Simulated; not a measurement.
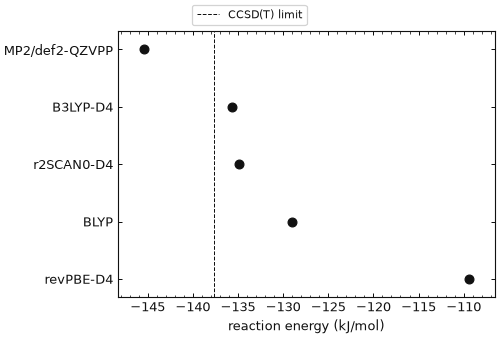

Electronic reaction energy of CH₆F₂Si₂ (FC[SiH2][SiH2]F) + SiH₃O₂F (O[SiH](O)F) → Si₂H₄O₂F₂ (O[SiH](F)O[SiH2]F) + CH₅FSi (FC[SiH3]) (SMILES in brackets) at several levels (functionals in def2-TZVPP unless a basis is named), isolated molecules at PBE0-D4 triple-zeta geometries, minima by their frequencies, no zero-point or thermal terms. The line is frozen-core CCSD(T) at the basis limit (MP2 extrapolated from triple and quadruple zeta, plus CCSD(T) less MP2 in a smaller set). No dispersion term is added to BLYP. The distance of MP2/def2-QZVPP to the limit includes basis error.

Q: Which level comes closest to the line (CCSD(T) limit), and which misses most?

A: Closest B3LYP-D4 (−135.7 kJ/mol), against −137.6 kJ/mol; farthest revPBE-D4 (−109.4 kJ/mol).

Q: What do zero-point energy and temperature add?

A: Zero-point change −2.9 kJ/mol; at 298.15 K and 1 bar the CCSD(T) limit plus thermal terms gives an enthalpy of reaction of −141.0 and a free energy of −143.3 kJ/mol (harmonic PBE0-D4 modes, ideal gas).

Note: one conformer of each flexible molecule.
